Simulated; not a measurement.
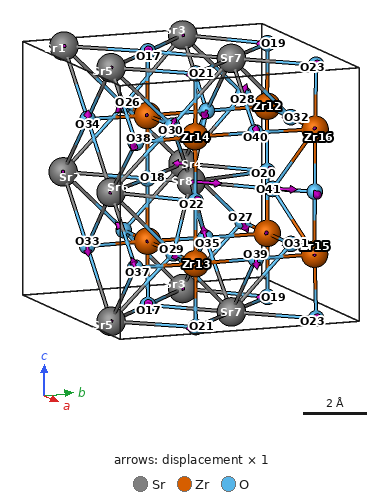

This is a relaxation of a defect cell of composition Sr8Zr8O25 (cell charge +1). The starting structure is drawn; purple arrows show the displacements, at their true length.

The picture is a ball-and-stick view of the cell of the calculation (origin shifted), seen slightly off an axis.

The calculation used DFT, PBEsol, PAW, plane waves.

Input
```yaml
crystal:
  lattice:
    - [8.260000, 0.000000, 0.000000]
    - [0.000000, 8.260000, 0.000000]
    - [0.000000, 0.000000, 8.260000]
  atoms:
    - { symbol: Sr, position: [0.999944, 0.003022, 0.996106] }
    - { symbol: Sr, position: [0.000032, 0.999844, 0.500119] }
    - { symbol: Sr, position: [0.999937, 0.499804, 0.004611] }
    - { symbol: Sr, position: [0.002757, 0.500124, 0.498320] }
    - { symbol: Sr, position: [0.497542, 0.998128, 0.997627] }
    - { symbol: Sr, position: [0.493420, 0.999744, 0.505585] }
    - { symbol: Sr, position: [0.498516, 0.500939, 0.999123] }
    - { symbol: Sr, position: [0.377475, 0.381106, 0.501319], spin: 0.5 }
    - { symbol: Zr, position: [0.249815, 0.251133, 0.252771] }
    - { symbol: Zr, position: [0.254874, 0.248423, 0.748930] }
    - { symbol: Zr, position: [0.253675, 0.750500, 0.248927] }
    - { symbol: Zr, position: [0.250325, 0.751080, 0.749415] }
    - { symbol: Zr, position: [0.749487, 0.248704, 0.250925] }
    - { symbol: Zr, position: [0.746800, 0.248067, 0.751588] }
    - { symbol: Zr, position: [0.748895, 0.747159, 0.252796] }
    - { symbol: Zr, position: [0.753206, 0.747598, 0.746524] }
    - { symbol: O, position: [0.254263, 0.250698, 0.001798] }
    - { symbol: O, position: [0.248402, 0.251242, 0.499213] }
    - { symbol: O, position: [0.248348, 0.753901, 0.997088] }
    - { symbol: O, position: [0.246804, 0.753153, 0.492842] }
    - { symbol: O, position: [0.748207, 0.250410, 0.000720] }
    - { symbol: O, position: [0.747915, 0.249967, 0.497258] }
    - { symbol: O, position: [0.749142, 0.753707, 0.999579] }
    - { symbol: O, position: [0.750306, 0.747542, 0.499941] }
    - { symbol: O, position: [0.000152, 0.252880, 0.252326] }
    - { symbol: O, position: [0.999405, 0.253521, 0.745531] }
    - { symbol: O, position: [0.001737, 0.749092, 0.252128] }
    - { symbol: O, position: [0.997054, 0.754206, 0.753062] }
    - { symbol: O, position: [0.502016, 0.257251, 0.247973] }
    - { symbol: O, position: [0.498691, 0.253069, 0.751265] }
    - { symbol: O, position: [0.497950, 0.750076, 0.249550] }
    - { symbol: O, position: [0.498559, 0.749411, 0.749584] }
    - { symbol: O, position: [0.248336, 0.999277, 0.250623] }
    - { symbol: O, position: [0.247703, 0.001343, 0.751937] }
    - { symbol: O, position: [0.246158, 0.495119, 0.248183] }
    - { symbol: O, position: [0.252578, 0.497670, 0.749888] }
    - { symbol: O, position: [0.746004, 0.998278, 0.252613] }
    - { symbol: O, position: [0.751098, 0.998246, 0.745928] }
    - { symbol: O, position: [0.749939, 0.500875, 0.252527] }
    - { symbol: O, position: [0.750379, 0.499217, 0.750719] }
    - { symbol: O, position: [0.622571, 0.622892, 0.497134], spin: 0.5 }
  symmetry: { detect: false }
kpoints:
  mp_grid: { grid: [1, 1, 1], shift: [0.25, 0.25, 0.25] }
hamiltonian:
  xc: pbesol
total_charge: 1
magnetization:
  spin_polarized: true
scf:
  occupations: { method: fermi_dirac, width: 0.01 }
relax:
  f_tol: 0.03
  max_steps: 80
  escape_saddle: false
  adjacent_minimum: "off"
output:
  forces: true
  eigenvalues: true
  populations: true
  charged_corrections: { epsilon: 30 }
```

Launched with:
```bash
dft run in.yaml --threads 8 --pin off --max-ram 118750MiB --runs-dir r --events-out ev --progress --plain --backend cuda --devices 0,
```

Describe the change and its energy.

The energy falls by 16.099 eV per cell of the calculation in 25 geometry steps. The largest force component goes from 28 to 0.014 eV/Å. The largest move is that of Sr8, 1.09 Å along [1 1 0]. By element the largest moves are Sr 1.09 Å, O 0.84 Å, Zr 0.13 Å. The cell doesn't change. Among the contacts that change: Sr8–O18 1.512 → 2.670 Å, Sr8–O32 3.803 → 2.845 Å, Sr8–O31 3.821 → 2.918 Å, Sr8–Zr10 2.532 → 3.385 Å. New bonds form: Sr8–O31 (3.82 → 2.92 Å), Sr8–O32 (3.80 → 2.84 Å). Bond angles that change, for instance: Sr2–O24–O41 178.7° → 121.6°, Zr15–O24–Zr16 179.6° → 135.3°, Sr8–O41–O24 178.4° → 135.8°.

Limits of the set-up: the periodic images lie only 8.3 Å apart, so the values are limited by the cell's size; the cell is charged, on a uniform background, and energies carry no finite-size correction.

Timing: the run behind this (41 atoms in its input, 3 SCF iterations) took 50 s on one NVIDIA GB300 GPU, with 8 threads of Arm Neoverse V2. The host was shared with other jobs. The program was a development build.
